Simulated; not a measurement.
# Cr2N: candidate structures, part 2 of 4

Which of 2 starting structures gives the lowest energy for Cr2N? Each is relaxed alike.

DFT PBE, scalar-relativistic, plane waves, PAW.

## Step 3: Relaxing cell and atoms (candidate A)

input.yaml reads:

```yaml
crystal:
  lattice:
    - [3.5268547791, 0.0, 0.0]
    - [-1.7634273896, 3.0543458341, 0.0]
    - [0.0, 0.0, 5.6699276915]
  atoms:
    - { symbol: Cr, position: [0.3333333333, 0.6666666667, 0.45] }
    - { symbol: Cr, position: [0.6666666667, 0.3333333333, 0.95] }
    - { symbol: Cr, position: [0.3333333333, 0.6666666667, 0.05] }
    - { symbol: Cr, position: [0.6666666667, 0.3333333333, 0.55] }
    - { symbol: "N", position: [0.0, 0.0, 0.25] }
    - { symbol: "N", position: [0.0, 0.0, 0.75] }
basis:
  ecutwfc: 420
kpoints:
  mp_grid: { grid: [12, 12, 8] }
hamiltonian:
  xc: pbe
scf:
  occupations: { method: gaussian, width: 0.1 }
output:
  forces: true
  stress: true
  eigenvalues: true
relax:
  adjacent_minimum: "off"
  f_tol: 0.01
  max_steps: 80
  cell: { stress_tol: 0.05 }
```

The run is started by

```bash
dft run input.yaml --threads 1 --pin off --max-ram 2560MiB --backend cpu --events-out ev --progress --plain --runs-dir out
```

The program printed:

```text
Warning: RAYON_NUM_THREADS=1 ignored (pool sized by the plan → 1); use --threads N
Engine: dft, aarch64-unknown-linux-gnu
Pseudopotentials: kind: paw
Pseudopotential: Cr, paw, valence charge 14, recommended cutoff 420 eV (normal), Cr.paw
Pseudopotential: N, paw, valence charge 5, recommended cutoff 420 eV (normal), N.paw
Functional definition: PBE
  parameter kappa = 0.804
  parameter beta = 0.06672455060314922
  exchange = pbe_x(kappa = kappa, mu = beta*pi^2/3)
  correlation = pbe_c(beta = beta)
Crystal: 6 atoms, lattice volume = 61.078 Å³
Basis set: ecut = 420 eV, 1165 PW (Γ), exchange–correlation on 48×48×80 points (8 copies of the dense FFT grid, shifted against one another)
Bands: 40, of which v1, the nominal top of the filled ones, is band 33 counted from 1 (32 counted from 0)
Symmetry: 24 space group operations
Space group: P63/mmc (ITA 194), of the structure as read, at distance tolerance 3.9e-5 Å
k-points: 95 of 1152
Non-local potential: Cr, projectors of the file, l = 0: 3, l = 1: 2, l = 2: 3, l = 3: 1
Non-local potential: N, projectors of the file, l = 0: 2, l = 1: 2, l = 2: 1
PAW form: soft (Blöchl's): semilocal exchange-correlation on the pseudo side does not see the compensation charge
PAW one-centre angular grid: Cr, 590 points (default); XC on 64 Gauss nodes
PAW one-centre angular grid: N, 110 points (default); XC on 64 Gauss nodes
Initial density: superposition of atomic densities (neutral atoms: chi_scale 0, normalization atom), corrected by the library's trained network
Initial wavefunctions: pseudopotential atomic-orbital guess
Functional: x = pbe(κ = 0.804, μ = 0.2195149727645171), c = pbe(β = 0.06672455060314922)
SCF iter   1: F=—  HF=-14270.518030 eV  |F-HF|=—  |Δ(HF+E_count)|=         —  Δρ=2.58e-2  dr2=6.09e-1  ethr=1.77e-3  ⟨swp⟩=4.3  Hψ=12351  notcnv=0
preconditioner: auto → Kerker (q_TF=auto, 2.764 Å⁻¹)  [metal: Δε(μ)=0.000 eV  Ē_g=5.388 eV  σ=0.100 eV  W_gap=0.00  n_scr=22 (ndim 8)  ℏωp=27.7 eV  f_vac=0.000  D(μ)=6.60/eV (n_scr^D=96)]
SCF iter   2: F=—  HF=-14270.451039 eV  |F-HF|=—  |Δ(HF+E_count)|=   6.70e-2  Δρ=1.09e-2  dr2=1.28e-1  ethr=9.23e-4  ⟨swp⟩=2.0  Hψ=5009  notcnv=0  defer=127
SCF iter   3: F=—  HF=-14270.433743 eV  |F-HF|=—  |Δ(HF+E_count)|=   1.73e-2  Δρ=2.70e-3  dr2=3.88e-3  ethr=1.93e-4  ⟨swp⟩=2.0  Hψ=4645  notcnv=0  defer=127
SCF iter   4: F=—  HF=-14270.433107 eV  |F-HF|=—  |Δ(HF+E_count)|=   6.36e-4  Δρ=8.25e-4  dr2=2.56e-4  ethr=5.88e-6  ⟨swp⟩=2.0  Hψ=5290  notcnv=0  defer=127
SCF iter   5: F=—  HF=-14270.433040 eV  |F-HF|=—  |Δ(HF+E_count)|=   6.72e-5  Δρ=1.72e-4  dr2=1.78e-5  ethr=3.88e-7  ⟨swp⟩=2.0  Hψ=6453  notcnv=0  defer=127
SCF iter   6: F=—  HF=-14270.433084 eV  |F-HF|=—  |Δ(HF+E_count)|=   4.40e-5  Δρ=5.36e-5  dr2=1.97e-6  ethr=2.70e-8  ⟨swp⟩=2.0  Hψ=5224  notcnv=0  defer=126
SCF iter   7: F=—  HF=-14270.433084 eV  |F-HF|=—  |Δ(HF+E_count)|=   3.84e-8  Δρ=2.18e-5  dr2=2.66e-7  ethr=2.98e-9  ⟨swp⟩=2.0  Hψ=5082  notcnv=0  defer=126
SCF iter   8: F=-14270.433084 eV  HF=-14270.433084 eV  |F-HF|=7.16e-9  |Δ(HF+E_count)|=   5.79e-8  Δρ=4.78e-6  dr2=1.65e-8  ethr=1.52e-10  ⟨swp⟩=8.5  Hψ=13257  notcnv=0
SCF 1 converged in 8 iterations: F = -14270.433084 eV  dr2 = 1.65e-8
relax step   1: F+E_penalty+E_count = -14270.43308396 eV  Δ(F+E_penalty+E_count) = +0.000e0 eV  max|allowed force component| = 2.993e-2 eV/Å  Δτ_max = 0.0000 Å  P = +2.935 GPa  Ω = 61.078 Å³  (8 SCF iters, dr2 threshold 1.00e-7 eV, accepted)
Crystal: 6 atoms, lattice volume = 61.306 Å³
Basis set: ecut = 420 eV, 1177 PW (Γ), exchange–correlation on 48×48×80 points (8 copies of the dense FFT grid, shifted against one another)
Initial density: handed on by an earlier stage of this run
Initial wavefunctions: those handed on with the density
iter 1 solved again at ethr=1.08e-5 eV; its pass at ethr=3.10e-3 eV (dr2=7.11e-3 eV) is discarded
SCF iter   1: F=—  HF=-14270.480730 eV  |F-HF|=—  |Δ(HF+E_count)|=         —  Δρ=4.04e-3  dr2=7.17e-3  ethr=1.08e-5  ⟨swp⟩=1.4  Hψ=20136  notcnv=0
preconditioner: auto → Kerker (q_TF=auto, 2.762 Å⁻¹)  [metal: Δε(μ)=0.003 eV  Ē_g=5.270 eV  σ=0.100 eV  W_gap=0.02  n_scr=22 (ndim 8)  ℏωp=27.7 eV  f_vac=0.000  D(μ)=6.14/eV (n_scr^D=96)]
SCF iter   2: F=—  HF=-14270.479894 eV  |F-HF|=—  |Δ(HF+E_count)|=   8.36e-4  Δρ=2.31e-3  dr2=2.63e-3  ethr=1.08e-5  ⟨swp⟩=1.2  Hψ=3818  notcnv=0
SCF iter   3: F=—  HF=-14270.479422 eV  |F-HF|=—  |Δ(HF+E_count)|=   4.72e-4  Δρ=4.82e-4  dr2=1.49e-4  ethr=3.98e-6  ⟨swp⟩=2.0  Hψ=5018  notcnv=0
SCF iter   4: F=—  HF=-14270.479407 eV  |F-HF|=—  |Δ(HF+E_count)|=   1.50e-5  Δρ=1.72e-4  dr2=1.57e-5  ethr=2.26e-7  ⟨swp⟩=2.6  Hψ=6221  notcnv=0
SCF iter   5: F=—  HF=-14270.479406 eV  |F-HF|=—  |Δ(HF+E_count)|=   4.65e-7  Δρ=4.79e-5  dr2=1.76e-6  ethr=2.39e-8  ⟨swp⟩=2.4  Hψ=5881  notcnv=0
SCF iter   6: F=-14270.479406 eV  HF=-14270.479406 eV  |F-HF|=4.10e-8  |Δ(HF+E_count)|=   2.15e-7  Δρ=1.40e-5  dr2=1.29e-7  ethr=9.09e-10  ⟨swp⟩=5.3  Hψ=14257  notcnv=0
SCF 2 converged in 6 iterations: F = -14270.479406 eV  dr2 = 1.29e-7
relax step   2: F+E_penalty+E_count = -14270.47940602 eV  Δ(F+E_penalty+E_count) = -4.632e-2 eV  max|allowed force component| = 1.423e-1 eV/Å  Δτ_max = 0.0110 Å  P = +1.652 GPa  Ω = 61.306 Å³  energy of the carried Pulay correction = -4.985e-4 eV  (6 SCF iters, dr2 threshold 6.00e-7 eV, accepted)
Crystal: 6 atoms, lattice volume = 61.705 Å³
Basis set: ecut = 420 eV, 1193 PW (Γ), exchange–correlation on 48×48×80 points (8 copies of the dense FFT grid, shifted against one another)
iter 1 solved again at ethr=1.29e-4 eV; its pass at ethr=3.10e-3 eV (dr2=8.50e-2 eV) is discarded
SCF iter   1: F=—  HF=-14270.572236 eV  |F-HF|=—  |Δ(HF+E_count)|=         —  Δρ=1.36e-2  dr2=8.63e-2  ethr=1.29e-4  ⟨swp⟩=1.0  Hψ=19848  notcnv=0
preconditioner: auto → Kerker (q_TF=auto, 2.759 Å⁻¹)  [metal: Δε(μ)=0.009 eV  Ē_g=5.215 eV  σ=0.100 eV  W_gap=0.05  n_scr=22 (ndim 8)  ℏωp=27.6 eV  f_vac=0.000  D(μ)=5.14/eV (n_scr^D=54)]
SCF iter   2: F=—  HF=-14270.563830 eV  |F-HF|=—  |Δ(HF+E_count)|=   8.41e-3  Δρ=7.56e-3  dr2=2.70e-2  ethr=1.29e-4  ⟨swp⟩=2.3  Hψ=4850  notcnv=0
SCF iter   3: F=—  HF=-14270.560658 eV  |F-HF|=—  |Δ(HF+E_count)|=   3.17e-3  Δρ=1.73e-3  dr2=1.73e-3  ethr=4.10e-5  ⟨swp⟩=2.0  Hψ=4943  notcnv=0
SCF iter   4: F=—  HF=-14270.560332 eV  |F-HF|=—  |Δ(HF+E_count)|=   3.27e-4  Δρ=5.91e-4  dr2=2.10e-4  ethr=2.63e-6  ⟨swp⟩=2.7  Hψ=6390  notcnv=0
SCF iter   5: F=—  HF=-14270.560309 eV  |F-HF|=—  |Δ(HF+E_count)|=   2.28e-5  Δρ=1.71e-4  dr2=2.06e-5  ethr=3.18e-7  ⟨swp⟩=2.2  Hψ=5440  notcnv=0
SCF iter   6: F=—  HF=-14270.560306 eV  |F-HF|=—  |Δ(HF+E_count)|=   2.83e-6  Δρ=4.63e-5  dr2=1.19e-6  ethr=3.13e-8  ⟨swp⟩=2.2  Hψ=5197  notcnv=0
SCF iter   7: F=-14270.560306 eV  HF=-14270.560306 eV  |F-HF|=1.50e-8  |Δ(HF+E_count)|=   5.24e-8  Δρ=8.59e-6  dr2=3.40e-8  ethr=9.09e-10  ⟨swp⟩=5.8  Hψ=14544  notcnv=0
SCF 3 converged in 7 iterations: F = -14270.560306 eV  dr2 = 3.40e-8
relax step   3: F+E_penalty+E_count = -14270.56030593 eV  Δ(F+E_penalty+E_count) = -8.090e-2 eV  max|allowed force component| = 5.472e-1 eV/Å  Δτ_max = 0.0403 Å  P = -1.455 GPa  Ω = 61.705 Å³  energy of the carried Pulay correction = -1.369e-3 eV  (7 SCF iters, dr2 threshold 6.00e-7 eV, accepted)
[... from here on, the SCF cycles and remarks between the steps are left out ...]
relax step   4: F+E_penalty+E_count = -14270.56820621 eV  Δ(F+E_penalty+E_count) = -7.900e-3 eV  max|allowed force component| = 4.818e-1 eV/Å  Δτ_max = 0.0018 Å  P = -1.499 GPa  Ω = 61.760 Å³  energy of the carried Pulay correction = -1.487e-3 eV  (6 SCF iters, dr2 threshold 6.00e-7 eV, accepted)
relax step   5: F+E_penalty+E_count = -14270.72895716 eV  Δ(F+E_penalty+E_count) = -1.608e-1 eV  max|allowed force component| = 5.301e-2 eV/Å  Δτ_max = 0.2000 Å  P = -3.549 GPa  Ω = 61.402 Å³  energy of the carried Pulay correction = -7.095e-4 eV  (7 SCF iters, dr2 threshold 6.00e-7 eV, accepted)
relax step   6: F+E_penalty+E_count = -14270.74948932 eV  Δ(F+E_penalty+E_count) = -2.053e-2 eV  max|allowed force component| = 3.744e-3 eV/Å  Δτ_max = 0.0326 Å  P = +1.823 GPa  Ω = 59.880 Å³  energy of the carried Pulay correction = +2.652e-3 eV  (6 SCF iters, dr2 threshold 6.00e-7 eV, accepted)
relax step   7: F+E_penalty+E_count = -14270.75120488 eV  Δ(F+E_penalty+E_count) = -1.716e-3 eV  max|allowed force component| = 6.004e-4 eV/Å  Δτ_max = 0.0017 Å  P = -0.040 GPa  Ω = 60.410 Å³  energy of the carried Pulay correction = +1.472e-3 eV  (6 SCF iters, dr2 threshold 6.00e-7 eV, accepted)
relax step   8: F+E_penalty+E_count = -14270.75124681 eV  Δ(F+E_penalty+E_count) = -4.193e-5 eV  max|allowed force component| = 1.545e-4 eV/Å  Δτ_max = 0.0003 Å  P = -0.000 GPa  Ω = 60.394 Å³  energy of the carried Pulay correction = +1.507e-3 eV  (6 SCF iters, dr2 threshold 2.85e-8 eV, accepted)
relax step   9: F+E_penalty+E_count = -14270.75356478 eV  Δ(F+E_penalty+E_count) = -2.318e-3 eV  max|allowed force component| = 1.550e-4 eV/Å  Δτ_max = 0.0000 Å  P = +0.121 GPa  Ω = 60.394 Å³  stress off target by 2.23e-1 GPa  SCF on the basis re-selected at this cell (its energy is not comparable with the rows above)  (6 SCF iters)
relax step  10: F+E_penalty+E_count = -14270.75356422 eV  Δ(F+E_penalty+E_count) = +5.576e-7 eV  max|allowed force component| = 2.466e-4 eV/Å  Δτ_max = 0.0000 Å  P = +0.005 GPa  Ω = 60.419 Å³  energy of the carried Pulay correction = -4.836e-5 eV  (6 SCF iters, dr2 threshold 1.24e-7 eV, accepted)
iter 1 solved again at ethr=1.12e-7 eV; its pass at ethr=3.10e-3 eV (dr2=7.42e-5 eV) is discarded
SCF iter   1: F=—  HF=-14270.753554 eV  |F-HF|=—  |Δ(HF+E_count)|=         —  Δρ=3.12e-6  dr2=1.07e-9  ethr=1.12e-7  ⟨swp⟩=3.0  Hψ=21756  notcnv=0
eigensolver tolerance schedule: the retry pair's looser diagonalisation over-reported the residual by 69553.65 of it (diagonalisation noise at an unbounded share of the residual, at the tolerance the schedule requests for it); recorded, not acted on — ethr = c·dr2/N_el stays at c = 1.0e-1
SCF iter   2: F=—  HF=-14270.753604 eV  |F-HF|=—  |Δ(HF+E_count)|=   5.06e-5  Δρ=2.06e-6  dr2=5.04e-10  ethr=1.62e-12  ⟨swp⟩=3.1  Hψ=8641  notcnv=0
SCF iter   3: F=—  HF=-14270.753604 eV  |F-HF|=—  |Δ(HF+E_count)|=  9.06e-10  Δρ=7.97e-7  dr2=9.73e-11  ethr=1.00e-12  ⟨swp⟩=2.0  Hψ=4465  notcnv=0
iter 4 did not close the SCF: its close was put off for the readings that it lacked (scf_convergence_deferred on its scf_iter line)
SCF iter   4: F=-14270.753604 eV  HF=-14270.753604 eV  |F-HF|=1.09e-11  |Δ(HF+E_count)|=  1.36e-10  Δρ=1.09e-7  dr2=6.17e-12  ethr=1.00e-12  ⟨swp⟩=1.0  Hψ=3800  notcnv=0
iter 5 did not close the SCF: its close was put off for the readings that it lacked (scf_convergence_deferred on its scf_iter line)
SCF iter   5: F=-14270.753604 eV  HF=-14270.753604 eV  |F-HF|=5.46e-12  |Δ(HF+E_count)|=  5.46e-12  Δρ=4.12e-8  dr2=9.08e-13  ethr=1.00e-12  ⟨swp⟩=1.0  Hψ=3800  notcnv=0
iter 6 did not close the SCF: its close was put off for the readings that it lacked (scf_convergence_deferred on its scf_iter line)
SCF iter   6: F=-14270.753604 eV  HF=-14270.753604 eV  |F-HF|=5.46e-12  |Δ(HF+E_count)|=    0.00e0  Δρ=1.95e-8  dr2=2.19e-13  ethr=1.00e-12  ⟨swp⟩=1.0  Hψ=3800  notcnv=0
iter 7 did not close the SCF: its close was put off for the readings that it lacked (scf_convergence_deferred on its scf_iter line)
SCF iter   7: F=-14270.753604 eV  HF=-14270.753604 eV  |F-HF|=1.82e-12  |Δ(HF+E_count)|=  3.64e-12  Δρ=1.02e-8  dr2=2.70e-14  ethr=1.00e-12  ⟨swp⟩=1.0  Hψ=3800  notcnv=0
SCF iter   8: F=-14270.753604 eV  HF=-14270.753604 eV  |F-HF|=5.46e-12  |Δ(HF+E_count)|=  1.82e-12  Δρ=6.16e-9  dr2=9.76e-15  ethr=1.00e-12  ⟨swp⟩=1.0  Hψ=7980  notcnv=0
SCF 11 converged in 8 iterations: F = -14270.753604 eV  dr2 = 9.76e-15
relax step  11: F+E_penalty+E_count = -14270.75360416 eV  Δ(F+E_penalty+E_count) = -3.994e-5 eV  max|allowed force component| = 2.466e-4 eV/Å  Δτ_max = 0.0000 Å  P = +0.007 GPa  Ω = 60.419 Å³  stress off target by 9.77e-3 GPa  SCF on the basis re-selected at this cell (its energy is not comparable with the rows above)  (8 SCF iters)
basis re-selected at this cell: Δ(F+E_penalty+E_count) = -3.994e-5 eV, ΔP = +0.002 GPa vs the last step (what re-selecting the basis moved, of the pressure what is left beyond the Pulay correction that the steps carried, after the strain that the cell walked since its last selection, with what the two solves' SCF thresholds leave and, on support functions, any second-order correction that the steps lacked; it is no measure of the basis error at this ecutwfc). This SCF's stress stands 9.77e-3 GPa from its target on what of the cell is left free (relax.cell.stress_tol is 5.00e-2 GPa) and its largest allowed force component is 2.47e-4 eV/Å (relax.f_tol is 1.00e-2 eV/Å): within both
SCF converged after 8 iterations
Free energy (F): -14270.753604 eV
Harris-Foulkes:  -14270.753604 eV  (|F-HF|=5.46e-12)
Internal energy: -14270.726457 eV  (E = F + TS)
E sigma→0 (E₀):  -14270.740031 eV
Entropy (-TS):   -0.027147 eV (-4.524 meV/atom)
Fermi energy:    17.219513 eV
--- Per-component energies (eV) ---
  E_band       = -596.385591
  E_kinetic    = 1640.987030
  E_local      = -5664.934918  (includes V_loc(G=0)·N_el)
  E_nonlocal   = 428.050815
  E_hartree    = 2442.486587
  E_xc         = -676.410441
  E_vxc        = -862.370072  (∫ρ·V_xc dr)
  E_paw        = -5049.503739  (= ΣΔE_a)
  E_vpaw       = -1023.093187  (= ΣTr[D̂ρ^β])
  E_aug_tail   = 0.001567  (compensation charges beyond the density's cutoff)
  E_ewald      = -7391.403360
  E_smearing   = -0.027147  (= −TS)
  E_closure    = -0.000000  (closes the sum)
  Σ components = -14270.753604   (vs F -14270.753604, Δ=0.00e0)
--- Forces (eV/Å), atoms counted from 1 ---
  atom   1  Cr     0.00000000     0.00000000     0.00024659
  atom   2  Cr    -0.00000000    -0.00000000     0.00024659
  atom   3  Cr     0.00000000     0.00000000    -0.00024659
  atom   4  Cr    -0.00000000    -0.00000000    -0.00024659
  atom   5  N      0.00000000    -0.00000000     0.00000000
  atom   6  N      0.00000000     0.00000000     0.00000000
  max |Σ_I F_I| component: 1.85e-16 eV/Å
--- Stress (GPa, compression-positive) ---
        0.009770       0.000000       0.000000
        0.000000       0.009770       0.000000
        0.000000       0.000000       0.001216
  P = ⅓ Tr σ = 0.0069 GPa (0.069 kbar)
--- Band table (eV; the first three rows and the last of 95) ---
  k-point 0: bands = ["-54.4065", "-54.3597", "-53.7198", "-53.6816", "-26.2671", "-26.2671", "-26.2195", "-26.2195", "-25.9683", "-25.5696", "-25.4477", "-25.1441", "-24.7310", "-24.7310", "-24.7010", "-24.7010", "1.6583", "3.5483", "10.4955", "12.5750", "12.5750", "13.8235", "13.9693", "13.9693", "14.4875", "14.4875", "16.7069", "16.7069", "16.7436", "16.7436", "16.8790", "16.9673", "16.9673", "17.0284", "17.0782", "17.1644", "17.1644", "17.9421", "19.3710", "19.3710"]
  k-point 1: bands = ["-54.4047", "-54.3615", "-53.7183", "-53.6830", "-26.2653", "-26.2653", "-26.2213", "-26.2213", "-25.9535", "-25.5850", "-25.4363", "-25.1558", "-24.7299", "-24.7299", "-24.7022", "-24.7022", "1.7133", "3.4474", "10.6799", "12.6130", "12.6130", "13.8737", "13.8858", "13.8858", "14.5515", "14.5515", "16.3609", "16.5710", "16.5710", "16.8500", "16.8500", "16.9880", "16.9983", "16.9983", "17.1596", "17.1596", "17.6578", "17.8044", "19.1668", "19.1668"]
  k-point 2: bands = ["-54.3997", "-54.3666", "-53.7142", "-53.6872", "-26.2601", "-26.2601", "-26.2265", "-26.2265", "-25.9110", "-25.6290", "-25.4038", "-25.1891", "-24.7266", "-24.7266", "-24.7054", "-24.7054", "1.8745", "3.1811", "11.1915", "12.7248", "12.7248", "13.6743", "13.6743", "13.9089", "14.7393", "14.7393", "15.7532", "16.2516", "16.2516", "17.0377", "17.0377", "17.1308", "17.1308", "17.1458", "17.1458", "17.3068", "17.3876", "18.1450", "18.8013", "18.8013"]
  k-point 94: bands = ["-54.0489", "-54.0489", "-54.0489", "-54.0489", "-26.4678", "-26.4678", "-25.5374", "-25.5374", "-25.5373", "-25.5373", "-25.4742", "-25.4742", "-25.4741", "-25.4741", "-24.4726", "-24.4726", "2.9212", "2.9212", "11.8215", "11.8215", "11.8218", "11.8218", "12.6397", "12.6397", "15.6757", "15.6757", "15.9456", "15.9456", "15.9456", "15.9456", "16.8246", "16.8246", "17.7163", "17.7163", "17.7165", "17.7165", "18.2686", "18.2686", "18.2688", "18.2688"]
--- Relaxed structure (9 steps of the walk, 9 accepted, 2 SCFs on fresh bases) ---
  F+E_penalty+E_count = -14270.75360416 eV   max|allowed force component| = 2.466e-4 eV/Å   (the final SCF, on the basis selected at the relaxed cell)
  cell:  # Å, volume = 60.4191 Å³
    - [3.6366909739765294, 2.976648598516584e-11, 0.0]
    - [-1.8183454870140432, 3.1494667691623643, 0.0]
    - [0.0, 0.0, 5.275101160700618]
  atoms:
    - { symbol: Cr, position: [0.33333333333333326, 0.6666666666666666, 0.4999818348910254] }
    - { symbol: Cr, position: [0.6666666666666666, 0.33333333333333326, 0.9999818348910255] }
    - { symbol: Cr, position: [0.33333333333333326, 0.6666666666666666, 1.8165108974601247e-5] }
    - { symbol: Cr, position: [0.6666666666666666, 0.33333333333333326, 0.5000181651089748] }
    - { symbol: N, position: [-3.217066921275032e-33, -4.8990541737558996e-33, 0.25] }
    - { symbol: N, position: [3.020283853087233e-33, 5.063698826005136e-33, 0.7500000000000001] }
```

It took 2.3 min on 1 thread of Arm Neoverse V2, shared host; peak memory 0.46 GiB.

The steps of the relaxation:

| step | E - E(step 1) (eV/cell) | largest force component (eV/Å) | pressure (GPa) | volume (Å³) |
| --- | --- | --- | --- | --- |
| 1 | 0.0000 | 0.0299 | 2.93 | 61.08 |
| 2 | -0.0463 | 0.1423 | 1.65 | 61.31 |
| 3 | -0.1272 | 0.5472 | -1.45 | 61.71 |
| 4 | -0.1351 | 0.4818 | -1.50 | 61.76 |
| 5 | -0.2959 | 0.0530 | -3.55 | 61.40 |
| 6 | -0.3164 | 0.0037 | 1.82 | 59.88 |
| 7 | -0.3181 | 0.0006 | -0.04 | 60.41 |
| 8 | -0.3182 | 0.0002 | 0.00 | 60.39 |
| 9 | -0.3205 | 0.0002 | 0.12 | 60.39 |
| 10 | -0.3205 | 0.0002 | 0.01 | 60.42 |
| 11 | -0.3205 | 0.0002 | 0.01 | 60.42 |

Step 1 is the start. Steps 9, 11 each repeat the geometry before them on a plane-wave basis chosen anew, so the energy can jump there without any move.

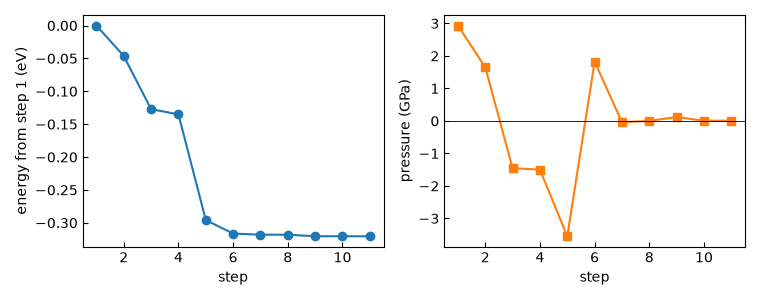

Energy and pressure along the relaxation.

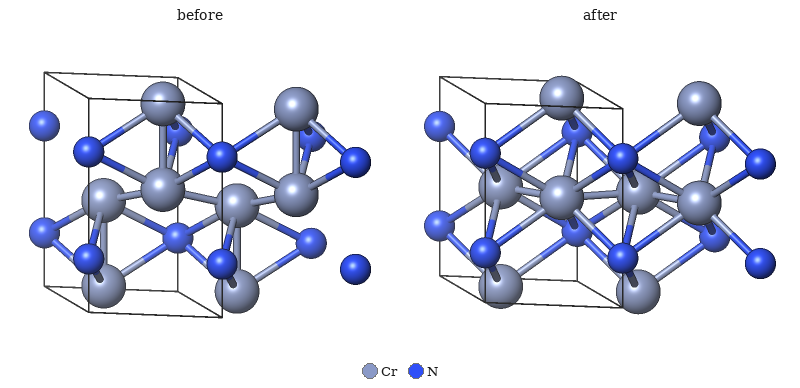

The structure before (left) and after (right) the relaxation, drawn at the same scale.

|  | before | after | change |
| --- | --- | --- | --- |
| a (Å) | 3.527 | 3.637 | +3.1 % |
| b (Å) | 3.527 | 3.637 | +3.1 % |
| c (Å) | 5.670 | 5.275 | -7.0 % |
| volume (Å³/atom) | 10.18 | 10.07 | -1.1 % |
| shortest distance (Å) | 2.114 | 2.100 | -0.7 % |
| space group (0.01 Å) | P6_3/mmc | P6/mmm | changed |

## Step 4: Candidate B: ThCu2 type (P6/mmm, No. 191)

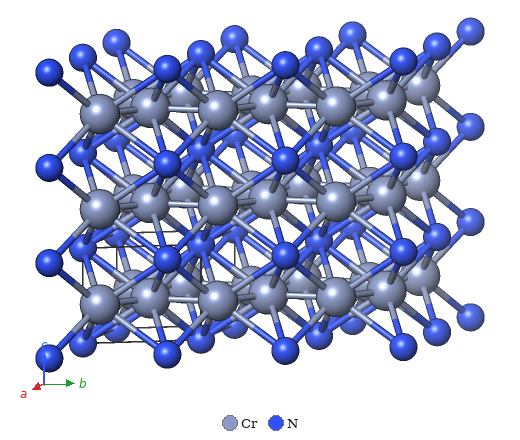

The start of candidate B, seen slightly off an axis (chromium light blue, nitrogen blue); 2×3×3 cells, with atoms on the faces drawn twice.

```cif
data_structure
_symmetry_space_group_name_H-M 'P 1'
_symmetry_Int_Tables_number 1
_cell_length_a 3.5075
_cell_length_b 3.5075
_cell_length_c 2.7691
_cell_angle_alpha 90.000
_cell_angle_beta 90.000
_cell_angle_gamma 120.000
_cell_volume 29.50
loop_
_atom_site_label
_atom_site_type_symbol
_atom_site_fract_x
_atom_site_fract_y
_atom_site_fract_z
_atom_site_occupancy
Cr1 Cr 0.33333 0.66667 0.50000 1
Cr2 Cr 0.66667 0.33333 0.50000 1
N1 N 0.00000 0.00000 0.00000 1
```

(Part 2 of 4 ends here.)
